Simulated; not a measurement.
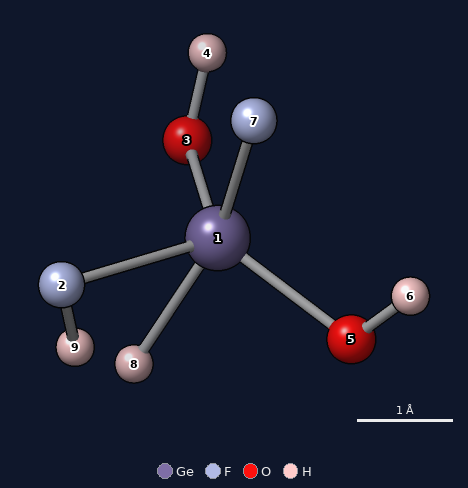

Figure 1. The input geometry (ball-and-stick view, seen at a tilt; atoms are numbered from 1 in the order of the input). Sticks mark near contacts. Bond lengths as drawn: F–Ge 1.77 to 2.01 Å, F–H 1.17 Å, Ge–H 1.76 Å, Ge–O 1.78 Å and H–O 0.98 Å.

# Molecular dynamics, with input and output: GeH$_{4}$O$_{2}$F$_{2}$ (part 1 of 4)

The run: molecular dynamics of GeH$_{4}$O$_{2}$F$_{2}$. Method and program: RKS PBE/def2-SVP.

It belongs to a series of runs on one base structure; here: dynamics from the highest image of the converged band. Figures and captions count atoms from 1; the log counts them from 0 in places.

### Input
```yaml
crystal:
  periodic: [false, false, false]
  atoms:
    - { symbol: Ge, position_ang: [0.191849, 0.287273, 0.024443] }
    - { symbol: F, position_ang: [0.081559, 0.173116, 2.024222] }
    - { symbol: O, position_ang: [1.765139, -0.199764, -0.641334] }
    - { symbol: H, position_ang: [1.673797, -1.119959, -0.965] }
    - { symbol: O, position_ang: [-0.97408, 1.369618, -0.767082] }
    - { symbol: H, position_ang: [-1.681034, 0.806589, -1.146003] }
    - { symbol: F, position_ang: [-0.68516, -1.242699, -0.101351] }
    - { symbol: H, position_ang: [0.938251, 1.677669, 0.802846] }
    - { symbol: H, position_ang: [0.625178, 1.142856, 1.655155] }
basis:
  gaussian: { orbitals: def2-SVP }
hamiltonian:
  xc: pbe
md:
  timestep: 0.5
  n_steps: 200
  ensemble: nve
  temperature: 300.0
  initial_velocities: maxwell_boltzmann
  seed: 3740
```

Hardware: 2 threads of Arm Neoverse V2, 24 GiB of memory available, shared host.

Launch command:
```bash
dft run input.yaml --threads 2 --pin off --max-ram 3072MiB --backend cpu --events-out ev --progress --plain --runs-dir out
```

### What the program printed
```
Engine: dft, aarch64-unknown-linux-gnu
Functional definition: PBE
  parameter kappa = 0.804
  parameter beta = 0.06672455060314922
  exchange = pbe_x(kappa = kappa, mu = beta*pi^2/3)
  correlation = pbe_c(beta = beta)
1165 factors; their error is unknown
mean field evaluation 1: about -66067.6611 eV, gradient 8.6e1 eV
mean field evaluation 2: about -66014.4950 eV, gradient 1.8e2 eV
mean field evaluation 4: about -66079.1873 eV, gradient 1.6e1 eV
mean field evaluation 8: about -66079.6029 eV, gradient 1.4e-1 eV
mean field evaluation 16: about -66079.5369 eV, gradient 1.1e-3 eV
mean field -66079.53689346 eV, -2428.3781905158 hartree, gradient 6.3e-5 eV, S^2 0.000000; 0 other end points of the search recorded, 0 dependent functions left out
the calculation of the forces begins
reference -66079.53692420 eV, -2428.3781916455 hartree; 35, 35 occupied and 73, 73 virtual orbitals, 1165 factors
md step     0: t =     0.00 fs  T =   300.0 K  F+E_penalty+E_count = -66079.53689346 eV  E_kin = 0.271446 eV  conserved = -66079.26544746 eV  (28 SCF iters)
these checks for a lower state are left out or cut short: starts, cluster_reference, orbital_swaps, neighbouring_geometries, increment
1165 factors; their error is unknown
mean field -66079.53635847 eV, -2428.3781708552 hartree, gradient 8.1e-6 eV, S^2 0.000000; 0 other end points of the search recorded, 0 dependent functions left out
the calculation of the forces begins
reference -66079.53638916 eV, -2428.3781719832 hartree; 35, 35 occupied and 73, 73 virtual orbitals, 1165 factors
md step     1: t =     0.50 fs  T =   299.4 K  F+E_penalty+E_count = -66079.53635847 eV  E_kin = 0.270920 eV  conserved = -66079.26543807 eV  (31 SCF iters)
[... from here on the SCF iterations and repeated set-up lines of each step are left out, up to the last step ...]
md step     2: t =     1.00 fs  T =   297.0 K  F+E_penalty+E_count = -66079.53411035 eV  E_kin = 0.268696 eV  conserved = -66079.26541454 eV  (32 SCF iters)
md step     3: t =     1.50 fs  T =   293.1 K  F+E_penalty+E_count = -66079.53055066 eV  E_kin = 0.265166 eV  conserved = -66079.26538435 eV  (31 SCF iters)
md step     4: t =     2.00 fs  T =   288.3 K  F+E_penalty+E_count = -66079.52620371 eV  E_kin = 0.260848 eV  conserved = -66079.26535619 eV  (31 SCF iters)
md step     5: t =     2.50 fs  T =   283.2 K  F+E_penalty+E_count = -66079.52157619 eV  E_kin = 0.256240 eV  conserved = -66079.26533656 eV  (31 SCF iters)
md step     6: t =     3.00 fs  T =   278.2 K  F+E_penalty+E_count = -66079.51705339 eV  E_kin = 0.251727 eV  conserved = -66079.26532659 eV  (30 SCF iters)
md step     7: t =     3.50 fs  T =   273.6 K  F+E_penalty+E_count = -66079.51287513 eV  E_kin = 0.247553 eV  conserved = -66079.26532232 eV  (30 SCF iters)
md step     8: t =     4.00 fs  T =   269.5 K  F+E_penalty+E_count = -66079.50919358 eV  E_kin = 0.243878 eV  conserved = -66079.26531587 eV  (31 SCF iters)
md step     9: t =     4.50 fs  T =   266.2 K  F+E_penalty+E_count = -66079.50618400 eV  E_kin = 0.240883 eV  conserved = -66079.26530072 eV  (30 SCF iters)
md step    10: t =     5.00 fs  T =   264.0 K  F+E_penalty+E_count = -66079.50414370 eV  E_kin = 0.238869 eV  conserved = -66079.26527478 eV  (30 SCF iters)
md step    11: t =     5.50 fs  T =   263.3 K  F+E_penalty+E_count = -66079.50351961 eV  E_kin = 0.238276 eV  conserved = -66079.26524351 eV  (30 SCF iters)
md step    12: t =     6.00 fs  T =   264.8 K  F+E_penalty+E_count = -66079.50482571 eV  E_kin = 0.239608 eV  conserved = -66079.26521758 eV  (29 SCF iters)
md step    13: t =     6.50 fs  T =   268.9 K  F+E_penalty+E_count = -66079.50847441 eV  E_kin = 0.243266 eV  conserved = -66079.26520890 eV  (29 SCF iters)
md step    14: t =     7.00 fs  T =   275.6 K  F+E_penalty+E_count = -66079.51459685 eV  E_kin = 0.249373 eV  conserved = -66079.26522429 eV  (30 SCF iters)
md step    15: t =     7.50 fs  T =   284.8 K  F+E_penalty+E_count = -66079.52295308 eV  E_kin = 0.257694 eV  conserved = -66079.26525877 eV  (28 SCF iters)
md step    16: t =     8.00 fs  T =   295.9 K  F+E_penalty+E_count = -66079.53300832 eV  E_kin = 0.267710 eV  conserved = -66079.26529789 eV  (29 SCF iters)
md step    17: t =     8.50 fs  T =   308.2 K  F+E_penalty+E_count = -66079.54415799 eV  E_kin = 0.278835 eV  conserved = -66079.26532304 eV  (29 SCF iters)
md step    18: t =     9.00 fs  T =   321.3 K  F+E_penalty+E_count = -66079.55601370 eV  E_kin = 0.290693 eV  conserved = -66079.26532066 eV  (29 SCF iters)
md step    19: t =     9.50 fs  T =   335.2 K  F+E_penalty+E_count = -66079.56862006 eV  E_kin = 0.303333 eV  conserved = -66079.26528719 eV  (30 SCF iters)
md step    20: t =    10.00 fs  T =   350.7 K  F+E_penalty+E_count = -66079.58251022 eV  E_kin = 0.317279 eV  conserved = -66079.26523165 eV  (30 SCF iters)
md step    21: t =    10.50 fs  T =   368.5 K  F+E_penalty+E_count = -66079.59856835 eV  E_kin = 0.333396 eV  conserved = -66079.26517276 eV  (29 SCF iters)
md step    22: t =    11.00 fs  T =   389.7 K  F+E_penalty+E_count = -66079.61774165 eV  E_kin = 0.352609 eV  conserved = -66079.26513275 eV  (29 SCF iters)
md step    23: t =    11.50 fs  T =   415.1 K  F+E_penalty+E_count = -66079.64069265 eV  E_kin = 0.375561 eV  conserved = -66079.26513202 eV  (29 SCF iters)
md step    24: t =    12.00 fs  T =   444.6 K  F+E_penalty+E_count = -66079.66749484 eV  E_kin = 0.402315 eV  conserved = -66079.26517977 eV  (31 SCF iters)
md step    25: t =    12.50 fs  T =   477.7 K  F+E_penalty+E_count = -66079.69749225 eV  E_kin = 0.432222 eV  conserved = -66079.26527039 eV  (30 SCF iters)
md step    26: t =    13.00 fs  T =   512.8 K  F+E_penalty+E_count = -66079.72941031 eV  E_kin = 0.464032 eV  conserved = -66079.26537785 eV  (31 SCF iters)
md step    27: t =    13.50 fs  T =   548.5 K  F+E_penalty+E_count = -66079.76177359 eV  E_kin = 0.496314 eV  conserved = -66079.26545979 eV  (31 SCF iters)
md step    28: t =    14.00 fs  T =   583.6 K  F+E_penalty+E_count = -66079.79355763 eV  E_kin = 0.528086 eV  conserved = -66079.26547207 eV  (30 SCF iters)
md step    29: t =    14.50 fs  T =   618.3 K  F+E_penalty+E_count = -66079.82482131 eV  E_kin = 0.559422 eV  conserved = -66079.26539923 eV  (30 SCF iters)
md step    30: t =    15.00 fs  T =   653.8 K  F+E_penalty+E_count = -66079.85688326 eV  E_kin = 0.591604 eV  conserved = -66079.26527903 eV  (30 SCF iters)
md step    31: t =    15.50 fs  T =   692.4 K  F+E_penalty+E_count = -66079.89169914 eV  E_kin = 0.626505 eV  conserved = -66079.26519377 eV  (30 SCF iters)
md step    32: t =    16.00 fs  T =   735.4 K  F+E_penalty+E_count = -66079.93060451 eV  E_kin = 0.665387 eV  conserved = -66079.26521761 eV  (29 SCF iters)
md step    33: t =    16.50 fs  T =   782.3 K  F+E_penalty+E_count = -66079.97322762 eV  E_kin = 0.707874 eV  conserved = -66079.26535403 eV  (29 SCF iters)
md step    34: t =    17.00 fs  T =   831.0 K  F+E_penalty+E_count = -66080.01745385 eV  E_kin = 0.751923 eV  conserved = -66079.26553089 eV  (29 SCF iters)
md step    35: t =    17.50 fs  T =   878.5 K  F+E_penalty+E_count = -66080.06052262 eV  E_kin = 0.794868 eV  conserved = -66079.26565469 eV  (30 SCF iters)
md step    36: t =    18.00 fs  T =   922.6 K  F+E_penalty+E_count = -66080.10045127 eV  E_kin = 0.834777 eV  conserved = -66079.26567414 eV  (30 SCF iters)
md step    37: t =    18.50 fs  T =   962.9 K  F+E_penalty+E_count = -66080.13684890 eV  E_kin = 0.871248 eV  conserved = -66079.26560063 eV  (31 SCF iters)
md step    38: t =    19.00 fs  T =  1000.5 K  F+E_penalty+E_count = -66080.17078188 eV  E_kin = 0.905293 eV  conserved = -66079.26548844 eV  (29 SCF iters)
md step    39: t =    19.50 fs  T =  1037.3 K  F+E_penalty+E_count = -66080.20396017 eV  E_kin = 0.938559 eV  conserved = -66079.26540149 eV  (30 SCF iters)
md step    40: t =    20.00 fs  T =  1074.6 K  F+E_penalty+E_count = -66080.23773726 eV  E_kin = 0.972350 eV  conserved = -66079.26538764 eV  (29 SCF iters)
md step    41: t =    20.50 fs  T =  1112.8 K  F+E_penalty+E_count = -66080.27234009 eV  E_kin = 1.006875 eV  conserved = -66079.26546530 eV  (29 SCF iters)
md step    42: t =    21.00 fs  T =  1150.5 K  F+E_penalty+E_count = -66080.30658742 eV  E_kin = 1.040974 eV  conserved = -66079.26561339 eV  (29 SCF iters)
md step    43: t =    21.50 fs  T =  1185.3 K  F+E_penalty+E_count = -66080.33823665 eV  E_kin = 1.072464 eV  conserved = -66079.26577279 eV  (29 SCF iters)
md step    44: t =    22.00 fs  T =  1214.7 K  F+E_penalty+E_count = -66080.36492080 eV  E_kin = 1.099056 eV  conserved = -66079.26586498 eV  (29 SCF iters)
md step    45: t =    22.50 fs  T =  1237.3 K  F+E_penalty+E_count = -66080.38534823 eV  E_kin = 1.119513 eV  conserved = -66079.26583560 eV  (29 SCF iters)
md step    46: t =    23.00 fs  T =  1253.7 K  F+E_penalty+E_count = -66080.40008572 eV  E_kin = 1.134381 eV  conserved = -66079.26570465 eV  (29 SCF iters)
md step    47: t =    23.50 fs  T =  1266.1 K  F+E_penalty+E_count = -66080.41119770 eV  E_kin = 1.145623 eV  conserved = -66079.26557435 eV  (30 SCF iters)
md step    48: t =    24.00 fs  T =  1276.6 K  F+E_penalty+E_count = -66080.42069212 eV  E_kin = 1.155133 eV  conserved = -66079.26555922 eV  (29 SCF iters)
md step    49: t =    24.50 fs  T =  1285.5 K  F+E_penalty+E_count = -66080.42884568 eV  E_kin = 1.163162 eV  conserved = -66079.26568397 eV  (29 SCF iters)
md step    50: t =    25.00 fs  T =  1290.9 K  F+E_penalty+E_count = -66080.43384928 eV  E_kin = 1.167987 eV  conserved = -66079.26586180 eV  (29 SCF iters)
md step    51: t =    25.50 fs  T =  1289.9 K  F+E_penalty+E_count = -66080.43307546 eV  E_kin = 1.167099 eV  conserved = -66079.26597688 eV  (29 SCF iters)
md step    52: t =    26.00 fs  T =  1280.7 K  F+E_penalty+E_count = -66080.42481785 eV  E_kin = 1.158845 eV  conserved = -66079.26597270 eV  (29 SCF iters)
md step    53: t =    26.50 fs  T =  1263.6 K  F+E_penalty+E_count = -66080.40919404 eV  E_kin = 1.143324 eV  conserved = -66079.26587028 eV  (29 SCF iters)
md step    54: t =    27.00 fs  T =  1240.2 K  F+E_penalty+E_count = -66080.38786904 eV  E_kin = 1.122136 eV  conserved = -66079.26573258 eV  (29 SCF iters)
md step    55: t =    27.50 fs  T =  1212.9 K  F+E_penalty+E_count = -66080.36309192 eV  E_kin = 1.097469 eV  conserved = -66079.26562273 eV  (29 SCF iters)
md step    56: t =    28.00 fs  T =  1183.8 K  F+E_penalty+E_count = -66080.33669145 eV  E_kin = 1.071112 eV  conserved = -66079.26557986 eV  (29 SCF iters)
md step    57: t =    28.50 fs  T =  1153.6 K  F+E_penalty+E_count = -66080.30944148 eV  E_kin = 1.043833 eV  conserved = -66079.26560880 eV  (29 SCF iters)
md step    58: t =    29.00 fs  T =  1122.1 K  F+E_penalty+E_count = -66080.28097981 eV  E_kin = 1.015302 eV  conserved = -66079.26567776 eV  (28 SCF iters)
md step    59: t =    29.50 fs  T =  1088.2 K  F+E_penalty+E_count = -66080.25032569 eV  E_kin = 0.984602 eV  conserved = -66079.26572322 eV  (29 SCF iters)
md step    60: t =    30.00 fs  T =  1051.3 K  F+E_penalty+E_count = -66080.21688273 eV  E_kin = 0.951208 eV  conserved = -66079.26567490 eV  (29 SCF iters)
md step    61: t =    30.50 fs  T =  1012.4 K  F+E_penalty+E_count = -66080.18150551 eV  E_kin = 0.916002 eV  conserved = -66079.26550347 eV  (30 SCF iters)
md step    62: t =    31.00 fs  T =   974.4 K  F+E_penalty+E_count = -66080.14689486 eV  E_kin = 0.881631 eV  conserved = -66079.26526424 eV  (30 SCF iters)
md step    63: t =    31.50 fs  T =   941.2 K  F+E_penalty+E_count = -66080.11672101 eV  E_kin = 0.851640 eV  conserved = -66079.26508075 eV  (30 SCF iters)
md step    64: t =    32.00 fs  T =   915.9 K  F+E_penalty+E_count = -66080.09379673 eV  E_kin = 0.828751 eV  conserved = -66079.26504592 eV  (29 SCF iters)
md step    65: t =    32.50 fs  T =   899.2 K  F+E_penalty+E_count = -66080.07871861 eV  E_kin = 0.813583 eV  conserved = -66079.26513592 eV  (29 SCF iters)
md step    66: t =    33.00 fs  T =   889.7 K  F+E_penalty+E_count = -66080.07021017 eV  E_kin = 0.804973 eV  conserved = -66079.26523696 eV  (29 SCF iters)
md step    67: t =    33.50 fs  T =   885.9 K  F+E_penalty+E_count = -66080.06681335 eV  E_kin = 0.801566 eV  conserved = -66079.26524705 eV  (29 SCF iters)
md step    68: t =    34.00 fs  T =   887.7 K  F+E_penalty+E_count = -66080.06840718 eV  E_kin = 0.803253 eV  conserved = -66079.26515407 eV  (29 SCF iters)
md step    69: t =    34.50 fs  T =   896.8 K  F+E_penalty+E_count = -66080.07643635 eV  E_kin = 0.811416 eV  conserved = -66079.26501997 eV  (30 SCF iters)
md step    70: t =    35.00 fs  T =   915.2 K  F+E_penalty+E_count = -66080.09299203 eV  E_kin = 0.828065 eV  conserved = -66079.26492691 eV  (30 SCF iters)
md step    71: t =    35.50 fs  T =   944.5 K  F+E_penalty+E_count = -66080.11954521 eV  E_kin = 0.854613 eV  conserved = -66079.26493196 eV  (30 SCF iters)
md step    72: t =    36.00 fs  T =   984.7 K  F+E_penalty+E_count = -66080.15603377 eV  E_kin = 0.890986 eV  conserved = -66079.26504817 eV  (29 SCF iters)
md step    73: t =    36.50 fs  T =  1033.8 K  F+E_penalty+E_count = -66080.20061879 eV  E_kin = 0.935371 eV  conserved = -66079.26524820 eV  (29 SCF iters)
md step    74: t =    37.00 fs  T =  1088.2 K  F+E_penalty+E_count = -66080.25012570 eV  E_kin = 0.984657 eV  conserved = -66079.26546890 eV  (29 SCF iters)
md step    75: t =    37.50 fs  T =  1144.3 K  F+E_penalty+E_count = -66080.30105723 eV  E_kin = 1.035429 eV  conserved = -66079.26562836 eV  (29 SCF iters)
md step    76: t =    38.00 fs  T =  1199.4 K  F+E_penalty+E_count = -66080.35087400 eV  E_kin = 1.085211 eV  conserved = -66079.26566294 eV  (30 SCF iters)
md step    77: t =    38.50 fs  T =  1252.6 K  F+E_penalty+E_count = -66080.39894819 eV  E_kin = 1.133371 eV  conserved = -66079.26557708 eV  (30 SCF iters)
md step    78: t =    39.00 fs  T =  1305.2 K  F+E_penalty+E_count = -66080.44644427 eV  E_kin = 1.180976 eV  conserved = -66079.26546792 eV  (28 SCF iters)
md step    79: t =    39.50 fs  T =  1358.7 K  F+E_penalty+E_count = -66080.49484710 eV  E_kin = 1.229382 eV  conserved = -66079.26546560 eV  (30 SCF iters)
md step    80: t =    40.00 fs  T =  1412.9 K  F+E_penalty+E_count = -66080.54403788 eV  E_kin = 1.278416 eV  conserved = -66079.26562218 eV  (30 SCF iters)
md step    81: t =    40.50 fs  T =  1465.1 K  F+E_penalty+E_count = -66080.59154684 eV  E_kin = 1.325689 eV  conserved = -66079.26585743 eV  (29 SCF iters)
md step    82: t =    41.00 fs  T =  1511.6 K  F+E_penalty+E_count = -66080.63373739 eV  E_kin = 1.367708 eV  conserved = -66079.26602919 eV  (30 SCF iters)
md step    83: t =    41.50 fs  T =  1549.3 K  F+E_penalty+E_count = -66080.66790683 eV  E_kin = 1.401856 eV  conserved = -66079.26605055 eV  (29 SCF iters)
md step    84: t =    42.00 fs  T =  1577.9 K  F+E_penalty+E_count = -66080.69362681 eV  E_kin = 1.427692 eV  conserved = -66079.26593479 eV  (29 SCF iters)
md step    85: t =    42.50 fs  T =  1599.0 K  F+E_penalty+E_count = -66080.71258819 eV  E_kin = 1.446826 eV  conserved = -66079.26576244 eV  (29 SCF iters)
md step    86: t =    43.00 fs  T =  1615.5 K  F+E_penalty+E_count = -66080.72738251 eV  E_kin = 1.461758 eV  conserved = -66079.26562464 eV  (29 SCF iters)
md step    87: t =    43.50 fs  T =  1629.6 K  F+E_penalty+E_count = -66080.74007579 eV  E_kin = 1.474493 eV  conserved = -66079.26558272 eV  (30 SCF iters)
md step    88: t =    44.00 fs  T =  1641.9 K  F+E_penalty+E_count = -66080.75123123 eV  E_kin = 1.485581 eV  conserved = -66079.26565006 eV  (30 SCF iters)
md step    89: t =    44.50 fs  T =  1651.1 K  F+E_penalty+E_count = -66080.75969754 eV  E_kin = 1.493909 eV  conserved = -66079.26578809 eV  (30 SCF iters)
md step    90: t =    45.00 fs  T =  1654.8 K  F+E_penalty+E_count = -66080.76322426 eV  E_kin = 1.497306 eV  conserved = -66079.26591873 eV  (30 SCF iters)
md step    91: t =    45.50 fs  T =  1650.9 K  F+E_penalty+E_count = -66080.75971503 eV  E_kin = 1.493765 eV  conserved = -66079.26595033 eV  (29 SCF iters)
md step    92: t =    46.00 fs  T =  1638.8 K  F+E_penalty+E_count = -66080.74863270 eV  E_kin = 1.482800 eV  conserved = -66079.26583288 eV  (29 SCF iters)
md step    93: t =    46.50 fs  T =  1620.3 K  F+E_penalty+E_count = -66080.73172451 eV  E_kin = 1.466115 eV  conserved = -66079.26560972 eV  (30 SCF iters)
md step    94: t =    47.00 fs  T =  1599.1 K  F+E_penalty+E_count = -66080.71232491 eV  E_kin = 1.446913 eV  conserved = -66079.26541168 eV  (30 SCF iters)
md step    95: t =    47.50 fs  T =  1578.2 K  F+E_penalty+E_count = -66080.69338450 eV  E_kin = 1.428021 eV  conserved = -66079.26536376 eV  (30 SCF iters)
md step    96: t =    48.00 fs  T =  1558.5 K  F+E_penalty+E_count = -66080.67562639 eV  E_kin = 1.410151 eV  conserved = -66079.26547536 eV  (30 SCF iters)
md step    97: t =    48.50 fs  T =  1538.2 K  F+E_penalty+E_count = -66080.65739856 eV  E_kin = 1.391763 eV  conserved = -66079.26563603 eV  (28 SCF iters)
md step    98: t =    49.00 fs  T =  1514.7 K  F+E_penalty+E_count = -66080.63629049 eV  E_kin = 1.370574 eV  conserved = -66079.26571689 eV  (29 SCF iters)
md step    99: t =    49.50 fs  T =  1486.9 K  F+E_penalty+E_count = -66080.61105041 eV  E_kin = 1.345382 eV  conserved = -66079.26566832 eV  (30 SCF iters)
md step   100: t =    50.00 fs  T =  1455.4 K  F+E_penalty+E_count = -66080.58239292 eV  E_kin = 1.316867 eV  conserved = -66079.26552555 eV  (29 SCF iters)
md step   101: t =    50.50 fs  T =  1422.5 K  F+E_penalty+E_count = -66080.55250081 eV  E_kin = 1.287137 eV  conserved = -66079.26536416 eV  (29 SCF iters)
md step   102: t =    51.00 fs  T =  1391.0 K  F+E_penalty+E_count = -66080.52386200 eV  E_kin = 1.258608 eV  conserved = -66079.26525438 eV  (30 SCF iters)
md step   103: t =    51.50 fs  T =  1362.6 K  F+E_penalty+E_count = -66080.49815506 eV  E_kin = 1.232919 eV  conserved = -66079.26523640 eV  (30 SCF iters)
md step   104: t =    52.00 fs  T =  1337.6 K  F+E_penalty+E_count = -66080.47560288 eV  E_kin = 1.210291 eV  conserved = -66079.26531168 eV  (30 SCF iters)
md step   105: t =    52.50 fs  T =  1314.7 K  F+E_penalty+E_count = -66080.45497010 eV  E_kin = 1.189532 eV  conserved = -66079.26543816 eV  (30 SCF iters)
```

The PBE/def2-SVP dynamics run behind this (9 atoms in its input) took 5.5 min of wall time on 2 threads of Arm Neoverse V2. The machine was shared, and the program was a development build.
